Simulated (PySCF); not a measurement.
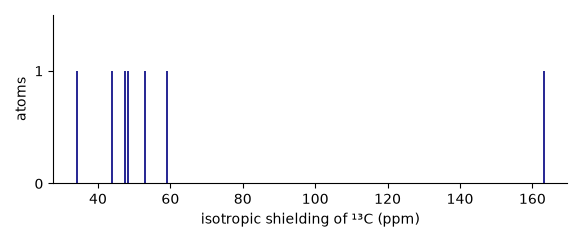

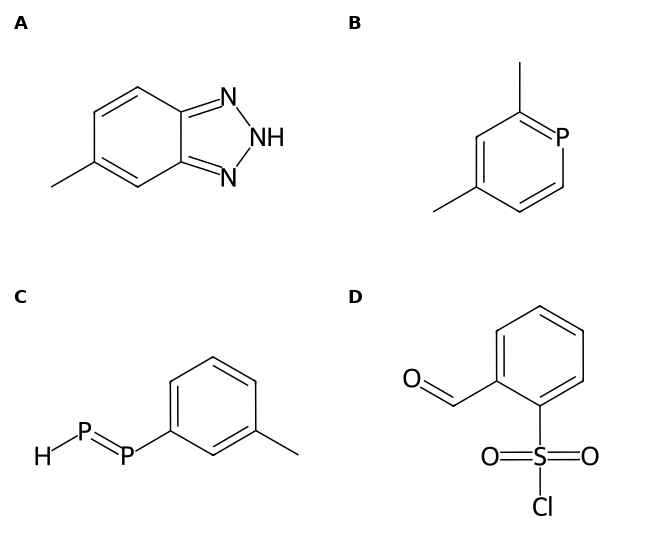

The sticks are computed shieldings of one of the molecules, for one fixed geometry (GFN2-xTB) with near-equal lines merged to their mean. Low shielding means a high chemical shift. Method: GIAO PBE0/pcSseg-1 NMR shielding, non-relativistic, gas phase (PySCF 2.14.0).

> Match the spectrum to a structure.

C, `[H]/P=P/c1cccc(C)c1`. Its 7 C atoms give lines at 34.1, 43.9, 47.4, 48.3, 52.9, 59.2, 163.2 ppm.

The geometry is semi-empirical. Around P such bond lengths and angles can be off by a tenth of an ångström or more and by several degrees, and values that hang on the shape move with them.

Run times: 4 timed runs behind this (PBE0/pcSseg-1 NMR shielding; inputs of 17 atoms) needed 1.7 to 2.7 min of wall time each, on one thread (processor not recorded).
